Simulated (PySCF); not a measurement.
# C3H6OSi: core binding energies at several levels of theory, part 3 of 4

PySCF 2.14.0. Atoms count from 0.

## (7) X-ray photoelectron lines: HF, X2C

What the job is given:

```
{"job": {"kind": "xps", "xc": "HF"}, "charge": 0, "multiplicity": 1}
C     -1.631211     0.868884    -0.931929
C     -0.949270     0.151478    -0.030381
Si     0.750925    -0.550275    -0.349795
C      1.999817     0.368009     0.810019
O      2.528709    -0.155482     1.757931
H     -1.231508     1.070059    -1.932305
H     -2.620546     1.286466    -0.715398
H     -1.405823    -0.017238     0.954382
H      1.128985    -0.261269    -1.769012
H      0.829027    -2.009426    -0.052219
H      2.202539     1.455878     0.582689
```

With the program's defaults for keys left out, this is: delta-SCF UKS HF, pcX-2 on the ionised atom, pcseg-1 elsewhere, spin-free X2C.

Output:

```text
ground state, core basis on atom 0 (C), 135 functions
  cycle   1  E = -481.29886887  |g| = 7.04e-01
  cycle   2  E = -481.37471690  |g| = 5.76e-01
  cycle   3  E = -481.43657655  |g| = 7.00e-02
  cycle   4  E = -481.43911124  |g| = 2.19e-02
  cycle   5  E = -481.43935741  |g| = 8.89e-03
  cycle   6  E = -481.43941571  |g| = 3.66e-03
  cycle   7  E = -481.43942378  |g| = 1.04e-03
  cycle   8  E = -481.43942432  |g| = 3.47e-04
  E(ground) = -481.43942432 Eh
hole in C 1s of atom 0
  cycle   1  E = -470.17329062  |g| = 1.49e+00
  cycle   2  E = -470.48707274  |g| = 8.77e-01
  cycle   3  E = -470.74243613  |g| = 1.24e-01
  cycle   4  E = -470.75088785  |g| = 3.88e-02
  cycle   5  E = -470.75232642  |g| = 2.30e-02
  cycle   6  E = -470.75388715  |g| = 1.56e-02
  cycle   7  E = -470.75495214  |g| = 1.26e-02
  cycle   8  E = -470.75568455  |g| = 1.02e-02
  cycle   9  E = -470.75654326  |g| = 4.99e-03
  cycle  10  E = -470.75673505  |g| = 1.71e-03
  cycle  11  E = -470.75674544  |g| = 7.56e-04
  cycle  12  E = -470.75674741  |g| = 3.59e-04
  E(ion) = -470.75674741 Eh   <S^2> = 0.9597   hole on atom = 1.000   binding energy = 290.690 eV
ground state, core basis on atom 1 (C), 135 functions
  cycle   1  E = -481.44142125  |g| = 2.66e-02
  cycle   2  E = -481.44149362  |g| = 5.20e-03
  cycle   3  E = -481.44149934  |g| = 3.08e-03
  cycle   4  E = -481.44150160  |g| = 3.43e-04
  E(ground) = -481.44150160 Eh
hole in C 1s of atom 1
  cycle   1  E = -470.19686906  |g| = 1.50e+00
  cycle   2  E = -470.49964538  |g| = 8.92e-01
  cycle   3  E = -470.76596407  |g| = 1.30e-01
  cycle   4  E = -470.77414116  |g| = 3.63e-02
  cycle   5  E = -470.77530176  |g| = 2.14e-02
  cycle   6  E = -470.77646169  |g| = 1.67e-02
  cycle   7  E = -470.77731807  |g| = 1.31e-02
  cycle   8  E = -470.77835670  |g| = 1.00e-02
  cycle   9  E = -470.77928579  |g| = 4.54e-03
  cycle  10  E = -470.77945498  |g| = 1.39e-03
  cycle  11  E = -470.77946072  |g| = 5.80e-04
  cycle  12  E = -470.77946168  |g| = 3.50e-04
  E(ion) = -470.77946168 Eh   <S^2> = 0.9537   hole on atom = 1.000   binding energy = 290.129 eV
ground state, core basis on atom 2 (Si), 146 functions
  cycle   1  E = -481.50754686  |g| = 7.33e-02
  cycle   2  E = -481.50776779  |g| = 8.24e-03
  cycle   3  E = -481.50778239  |g| = 3.36e-03
  cycle   4  E = -481.50778552  |g| = 9.54e-04
  cycle   5  E = -481.50778590  |g| = 3.42e-04
  E(ground) = -481.50778590 Eh
hole in Si 1s of atom 2
  cycle   1  E = -412.55354032  |g| = 4.32e+00
  cycle   2  E = -413.49167970  |g| = 1.02e+00
  cycle   3  E = -413.60086658  |g| = 1.29e-01
  cycle   4  E = -413.60556685  |g| = 6.65e-02
  cycle   5  E = -413.60730614  |g| = 1.05e-02
  cycle   6  E = -413.60738580  |g| = 4.26e-03
  cycle   7  E = -413.60741393  |g| = 2.28e-03
  cycle   8  E = -413.60742532  |g| = 1.35e-03
  cycle   9  E = -413.60743123  |g| = 8.38e-04
  cycle  10  E = -413.60743436  |g| = 6.49e-04
  cycle  11  E = -413.60743628  |g| = 5.99e-04
  cycle  12  E = -413.60743803  |g| = 5.84e-04
  cycle  13  E = -413.60744337  |g| = 5.48e-04
  cycle  14  E = -413.60745503  |g| = 4.78e-04
  E(ion) = -413.60745503 Eh   <S^2> = 0.7571   hole on atom = 1.000   binding energy = 1847.662 eV
hole in Si 2p of atom 2
  cycle   1  E = -477.26448214  |g| = 1.21e+00
  cycle   2  E = -477.54714733  |g| = 4.20e-01
  cycle   3  E = -477.58446423  |g| = 7.01e-02
  cycle   4  E = -477.58626833  |g| = 3.57e-02
  cycle   5  E = -477.58687589  |g| = 8.76e-03
  cycle   6  E = -477.58697724  |g| = 4.94e-03
  cycle   7  E = -477.58702962  |g| = 2.52e-03
  cycle   8  E = -477.58704596  |g| = 1.25e-03
  cycle   9  E = -477.58705058  |g| = 7.16e-04
  cycle  10  E = -477.58705245  |g| = 5.95e-04
  cycle  11  E = -477.58705387  |g| = 5.62e-04
  cycle  12  E = -477.58705615  |g| = 5.40e-04
  cycle  13  E = -477.58706047  |g| = 5.11e-04
  cycle  14  E = -477.58706487  |g| = 4.92e-04
  E(ion) = -477.58706487 Eh   <S^2> = 0.7627   hole on atom = 1.002   binding energy = 106.688 eV
  2p3/2 = 106.485 eV   2p1/2 = 107.079 eV
ground state, core basis on atom 3 (C), 135 functions
  cycle   1  E = -481.44534308  |g| = 3.30e-02
  cycle   2  E = -481.44550754  |g| = 8.71e-03
  cycle   3  E = -481.44552030  |g| = 5.51e-03
  cycle   4  E = -481.44552674  |g| = 8.91e-04
  cycle   5  E = -481.44552714  |g| = 3.40e-04
  E(ground) = -481.44552714 Eh
hole in C 1s of atom 3
  cycle   1  E = -470.11919178  |g| = 1.48e+00
  cycle   2  E = -470.38597390  |g| = 9.28e-01
  cycle   3  E = -470.64533702  |g| = 2.35e-01
  cycle   4  E = -470.66584059  |g| = 7.00e-02
  cycle   5  E = -470.66881498  |g| = 2.97e-02
  cycle   6  E = -470.67122612  |g| = 2.87e-02
  cycle   7  E = -470.67191466  |g| = 2.91e-02
  cycle   8  E = -470.66691855  |g| = 2.34e-02
  cycle   9  E = -470.66173151  |g| = 1.39e-02
  cycle  10  E = -470.66126600  |g| = 7.39e-03
[... 30 cycles left out ...]
  cycle  41  E = -470.66150333  |g| = 5.78e-03
  cycle  42  E = -470.66051190  |g| = 5.54e-03
  cycle  43  E = -470.65914085  |g| = 1.18e-02
  cycle  44  E = -470.66001772  |g| = 7.53e-03
  cycle  45  E = -470.65981279  |g| = 8.49e-03
  cycle  46  E = -470.65959150  |g| = 9.56e-03
  cycle  47  E = -470.65930952  |g| = 1.09e-02
  cycle  48  E = -470.65954391  |g| = 9.81e-03
  cycle  49  E = -470.65915912  |g| = 1.17e-02
  cycle  50  E = -470.65911294  |g| = 1.19e-02
hole again with damping 0.5
  cycle   1  E = -470.11919178  |g| = 1.48e+00
  cycle   2  E = -470.38597390  |g| = 9.28e-01
  cycle   3  E = -470.66054694  |g| = 1.12e-01
  cycle   4  E = -470.66542657  |g| = 5.40e-02
  cycle   5  E = -470.66706833  |g| = 3.81e-02
  cycle   6  E = -470.66923765  |g| = 2.93e-02
  cycle   7  E = -470.67138050  |g| = 2.90e-02
  cycle   8  E = -470.67263723  |g| = 2.96e-02
  cycle   9  E = -470.66532592  |g| = 2.14e-02
  cycle  10  E = -470.66183010  |g| = 1.41e-02
[... 60 cycles left out ...]
  cycle  71  E = -470.66062321  |g| = 5.33e-03
  cycle  72  E = -470.66070712  |g| = 5.35e-03
  cycle  73  E = -470.66069816  |g| = 5.30e-03
  cycle  74  E = -470.66109748  |g| = 5.73e-03
  cycle  75  E = -470.66359131  |g| = 1.34e-02
  cycle  76  E = -470.66112705  |g| = 5.66e-03
  cycle  77  E = -470.66092531  |g| = 5.30e-03
  cycle  78  E = -470.66060889  |g| = 5.40e-03
  cycle  79  E = -470.66073976  |g| = 5.14e-03
  cycle  80  E = -470.66034006  |g| = 6.35e-03
hole again, all orbitals by overlap
  cycle   1  E = -470.11919178  |g| = 1.48e+00
  cycle   2  E = -470.38597390  |g| = 9.28e-01
  cycle   3  E = -470.66054694  |g| = 1.12e-01
  cycle   4  E = -470.66542657  |g| = 5.40e-02
  cycle   5  E = -470.66706833  |g| = 3.81e-02
  cycle   6  E = -470.66923765  |g| = 2.93e-02
  cycle   7  E = -470.67138050  |g| = 2.90e-02
  cycle   8  E = -470.67263723  |g| = 2.96e-02
  cycle   9  E = -470.66532592  |g| = 2.14e-02
  cycle  10  E = -470.66183010  |g| = 1.41e-02
[... 60 cycles left out ...]
  cycle  71  E = -470.66062321  |g| = 5.33e-03
  cycle  72  E = -470.66070712  |g| = 5.35e-03
  cycle  73  E = -470.66069816  |g| = 5.30e-03
  cycle  74  E = -470.66109748  |g| = 5.73e-03
  cycle  75  E = -470.66359131  |g| = 1.34e-02
  cycle  76  E = -470.66112705  |g| = 5.66e-03
  cycle  77  E = -470.66092531  |g| = 5.30e-03
  cycle  78  E = -470.66060889  |g| = 5.40e-03
  cycle  79  E = -470.66073976  |g| = 5.14e-03
  cycle  80  E = -470.66034006  |g| = 6.35e-03
  E(ion) = -470.66034006 Eh   <S^2> = 0.9356   hole on atom = 1.000   binding energy = 293.480 eV
ground state, core basis on atom 4 (O), 135 functions
  cycle   1  E = -481.46886889  |g| = 3.57e-02
  cycle   2  E = -481.46896143  |g| = 1.46e-02
  cycle   3  E = -481.46899072  |g| = 6.64e-03
  cycle   4  E = -481.46899863  |g| = 5.40e-04
  cycle   5  E = -481.46899882  |g| = 2.20e-04
  E(ground) = -481.46899882 Eh
hole in O 1s of atom 4
  cycle   1  E = -460.88565450  |g| = 2.19e+00
  cycle   2  E = -461.39283483  |g| = 1.22e+00
  cycle   3  E = -461.71363371  |g| = 1.17e-01
  cycle   4  E = -461.71915732  |g| = 3.16e-02
  cycle   5  E = -461.71995341  |g| = 1.56e-02
  cycle   6  E = -461.72030590  |g| = 5.43e-03
  cycle   7  E = -461.72035061  |g| = 2.95e-03
  cycle   8  E = -461.72036440  |g| = 1.54e-03
  cycle   9  E = -461.72036932  |g| = 4.56e-04
  E(ion) = -461.72036932 Eh   <S^2> = 0.7752   hole on atom = 1.000   binding energy = 537.388 eV
```

Wall time 45 s (1 thread of Arm Neoverse V2, shared host); peak memory 0.53 GiB.

Why it failed: The run did not converge. Numbers from the part that failed are no properties of the molecule.

## (8) Core holes by ΔSCF: SCAN, X2C

Settings changed since step 7:

```diff
@@ -1,2 +1,2 @@
-{"job": {"kind": "xps", "xc": "HF"}, "charge": 0, "multiplicity": 1}
+{"job": {"kind": "xps", "basis": "pcX-1"}, "charge": 0, "multiplicity": 1}
 C     -1.631211     0.868884    -0.931929
```

With the program's defaults for keys left out, this is: delta-SCF UKS SCAN, pcX-1 on the ionised atom, pcseg-1 elsewhere, spin-free X2C.

Output:

```text
ground state, core basis on atom 0 (C), 114 functions
  cycle   1  E = -482.98162567  |g| = 7.02e-01
  cycle   2  E = -482.42356195  |g| = 1.73e+00
  cycle   3  E = -483.07677856  |g| = 2.28e-01
  cycle   4  E = -483.08857720  |g| = 7.52e-02
  cycle   5  E = -483.08988689  |g| = 3.07e-02
  cycle   6  E = -483.09011978  |g| = 1.12e-02
  cycle   7  E = -483.09015029  |g| = 3.29e-03
  cycle   8  E = -483.09015534  |g| = 7.62e-04
  cycle   9  E = -483.09015568  |g| = 1.68e-04
  E(ground) = -483.13025974 Eh
hole in C 1s of atom 0
  cycle   1  E = -471.82356352  |g| = 1.50e+00
  cycle   2  E = -469.83019082  |g| = 2.17e+00
  cycle   3  E = -471.55681475  |g| = 1.21e+00
  cycle   4  E = -472.35196496  |g| = 3.37e-01
  cycle   5  E = -472.37570786  |g| = 2.47e-01
  cycle   6  E = -472.40290163  |g| = 8.96e-02
  cycle   7  E = -472.40712377  |g| = 2.82e-02
  cycle   8  E = -472.40770442  |g| = 7.24e-03
  cycle   9  E = -472.40776383  |g| = 3.99e-03
  cycle  10  E = -472.40778168  |g| = 2.89e-03
  cycle  11  E = -472.40779401  |g| = 1.19e-03
  cycle  12  E = -472.40779532  |g| = 5.98e-04
  cycle  13  E = -472.40779605  |g| = 1.74e-04
  E(ion) = -472.44719549 Eh   <S^2> = 0.8097   hole on atom = 1.000   binding energy = 290.701 eV
ground state, core basis on atom 1 (C), 114 functions
  cycle   1  E = -483.08914228  |g| = 5.93e-02
  cycle   2  E = -483.08574015  |g| = 1.25e-01
  cycle   3  E = -483.08999749  |g| = 6.55e-03
  cycle   4  E = -483.09000358  |g| = 5.86e-03
  cycle   5  E = -483.09000898  |g| = 2.51e-03
  cycle   6  E = -483.09001146  |g| = 3.78e-04
  E(ground) = -483.13020607 Eh
hole in C 1s of atom 1
  cycle   1  E = -471.83421541  |g| = 1.51e+00
  cycle   2  E = -469.41464194  |g| = 2.28e+00
  cycle   3  E = -470.45187678  |g| = 1.68e+00
  cycle   4  E = -472.35316312  |g| = 3.69e-01
  cycle   5  E = -472.31859492  |g| = 4.53e-01
  cycle   6  E = -472.41374214  |g| = 6.47e-02
  cycle   7  E = -472.41492619  |g| = 3.42e-02
  cycle   8  E = -472.41573216  |g| = 9.13e-03
  cycle   9  E = -472.41581313  |g| = 5.62e-03
  cycle  10  E = -472.41586877  |g| = 3.04e-03
  cycle  11  E = -472.41590705  |g| = 2.47e-03
  cycle  12  E = -472.41592748  |g| = 1.55e-03
  cycle  13  E = -472.41593663  |g| = 7.06e-04
  cycle  14  E = -472.41593922  |g| = 2.73e-04
  E(ion) = -472.45488733 Eh   <S^2> = 0.8198   hole on atom = 1.000   binding energy = 290.490 eV
ground state, core basis on atom 2 (Si), 126 functions
  cycle   1  E = -483.18638342  |g| = 1.82e-01
  cycle   2  E = -483.18537894  |g| = 7.49e-02
  cycle   3  E = -483.18348965  |g| = 1.09e-01
  cycle   4  E = -483.18681292  |g| = 1.18e-02
  cycle   5  E = -483.18684393  |g| = 5.92e-03
  cycle   6  E = -483.18684919  |g| = 2.04e-03
  cycle   7  E = -483.18685270  |g| = 2.20e-04
  E(ground) = -483.18489457 Eh
hole in Si 1s of atom 2
  cycle   1  E = -414.25342786  |g| = 4.35e+00
  cycle   2  E = -414.09331777  |g| = 2.25e+00
  cycle   3  E = -414.39490415  |g| = 1.32e+00
  cycle   4  E = -415.12191350  |g| = 6.80e-01
  cycle   5  E = -415.28798431  |g| = 2.31e-01
  cycle   6  E = -415.31087819  |g| = 8.97e-02
  cycle   7  E = -415.31425218  |g| = 4.78e-02
  cycle   8  E = -415.31544174  |g| = 1.09e-02
  cycle   9  E = -415.31550987  |g| = 2.83e-03
  cycle  10  E = -415.31551448  |g| = 1.33e-03
  cycle  11  E = -415.31551480  |g| = 2.82e-04
  E(ion) = -415.32219485 Eh   <S^2> = 0.7525   hole on atom = 1.000   binding energy = 1846.638 eV
hole in Si 2p of atom 2
  cycle   1  E = -478.90942770  |g| = 1.23e+00
  cycle   2  E = -478.56917102  |g| = 1.28e+00
  cycle   3  E = -479.00482517  |g| = 7.08e-01
  cycle   4  E = -479.21767870  |g| = 2.04e-01
  cycle   5  E = -479.23197675  |g| = 8.00e-02
  cycle   6  E = -479.23510386  |g| = 3.37e-02
  cycle   7  E = -479.23566983  |g| = 1.25e-02
  cycle   8  E = -479.23575368  |g| = 2.94e-03
  cycle   9  E = -479.23575890  |g| = 1.11e-03
  cycle  10  E = -479.23575993  |g| = 3.95e-04
  E(ion) = -479.24537066 Eh   <S^2> = 0.7520   hole on atom = 1.002   binding energy = 107.200 eV
  2p3/2 = 107.004 eV   2p1/2 = 107.624 eV
ground state, core basis on atom 3 (C), 114 functions
  cycle   1  E = -483.08778763  |g| = 5.10e-02
  cycle   2  E = -483.08733530  |g| = 6.69e-02
  cycle   3  E = -483.08832920  |g| = 2.53e-02
  cycle   4  E = -483.08845682  |g| = 6.46e-03
  cycle   5  E = -483.08846676  |g| = 2.61e-03
  cycle   6  E = -483.08846712  |g| = 9.19e-04
  cycle   7  E = -483.08846772  |g| = 1.37e-04
  E(ground) = -483.12858109 Eh
hole in C 1s of atom 3
  cycle   1  E = -471.75876720  |g| = 1.49e+00
  cycle   2  E = -469.43845943  |g| = 2.26e+00
  cycle   3  E = -469.16821921  |g| = 1.83e+00
  cycle   4  E = -472.13981370  |g| = 6.64e-01
  cycle   5  E = -472.27381424  |g| = 2.99e-01
  cycle   6  E = -472.30831192  |g| = 1.28e-01
  cycle   7  E = -472.31901203  |g| = 4.19e-02
  cycle   8  E = -472.32038003  |g| = 1.46e-02
  cycle   9  E = -472.32056771  |g| = 1.43e-02
  cycle  10  E = -472.32076925  |g| = 8.83e-03
  cycle  11  E = -472.32099297  |g| = 8.73e-03
  cycle  12  E = -472.32120704  |g| = 4.61e-03
  cycle  13  E = -472.32122315  |g| = 1.49e-03
  cycle  14  E = -472.32122513  |g| = 1.33e-03
  cycle  15  E = -472.32122872  |g| = 5.92e-04
  cycle  16  E = -472.32122833  |g| = 1.79e-04
  E(ion) = -472.35951505 Eh   <S^2> = 0.8682   hole on atom = 1.000   binding energy = 293.041 eV
ground state, core basis on atom 4 (O), 114 functions
  cycle   1  E = -483.09032224  |g| = 4.53e-02
  cycle   2  E = -483.08926770  |g| = 8.10e-02
  cycle   3  E = -483.09062003  |g| = 2.30e-02
  cycle   4  E = -483.09071670  |g| = 5.75e-03
  cycle   5  E = -483.09072328  |g| = 1.22e-03
  cycle   6  E = -483.09072318  |g| = 2.25e-04
  E(ground) = -483.12860272 Eh
hole in O 1s of atom 4
  cycle   1  E = -462.48528445  |g| = 2.21e+00
  cycle   2  E = -460.86167229  |g| = 2.40e+00
  cycle   3  E = -460.98878753  |g| = 1.63e+00
  cycle   4  E = -463.05929171  |g| = 5.55e-01
  cycle   5  E = -463.24176470  |g| = 3.01e-01
  cycle   6  E = -463.29385546  |g| = 1.57e-01
  cycle   7  E = -463.30392265  |g| = 8.79e-02
  cycle   8  E = -463.30939313  |g| = 2.46e-02
  cycle   9  E = -463.30961994  |g| = 8.30e-03
  cycle  10  E = -463.30967120  |g| = 2.92e-03
  cycle  11  E = -463.30968243  |g| = 1.56e-03
  cycle  12  E = -463.30968980  |g| = 1.18e-03
  cycle  13  E = -463.30969825  |g| = 9.21e-04
  cycle  14  E = -463.30970414  |g| = 5.61e-04
  cycle  15  E = -463.30970536  |g| = 2.10e-04
  E(ion) = -463.34949993 Eh   <S^2> = 0.7797   hole on atom = 1.000   binding energy = 538.217 eV
```

Wall time 21 s (1 thread of Arm Neoverse V2, shared host); peak memory 0.53 GiB.

The holes in one table. −ε is the ground-state orbital energy:

```csv
hole,stands for,environment,ΔSCF (eV; 2p as the shell's mean),−ε (eV),⟨S²⟩
C1s on C0,C0,terminal =CH2 carbon,290.70,274.2,0.810
C1s on C1,C1,alkene CH,290.49,273.9,0.820
Si1s on Si2,Si2,"silicon bonded to 2 C, 2 H",1846.64,1793.6,0.752
Si2p on Si2,Si2,"silicon bonded to 2 C, 2 H",107.21,96.5,0.752
C1s on C3,C3,carbonyl carbon,293.04 (doubtful),275.9,0.868
O1s on O4,O4,carbonyl oxygen,538.22,516.7,0.780
```

Doubtful: the ion did not converge, its hole moved, or its ⟨S²⟩ is well above 0.75.

With the spin-orbit splitting: Si2 2p3/2 107.00, 2p1/2 107.62 eV. The table gives each 2p level as the mean over the whole 2p shell (two parts 2p3/2, one part 2p1/2), which differs a little from the single hole in the log.

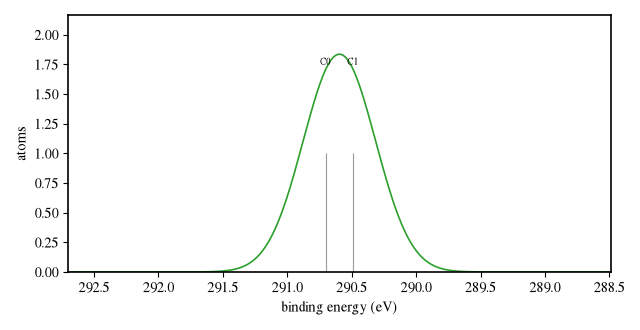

The C1s photoelectron lines, weighted by the number of atoms. Only 2 of the 3 C atoms are covered by sound results. Lines are broadened to a width of 0.60 eV (Gaussian).

(Continued in part 4 of 4.)
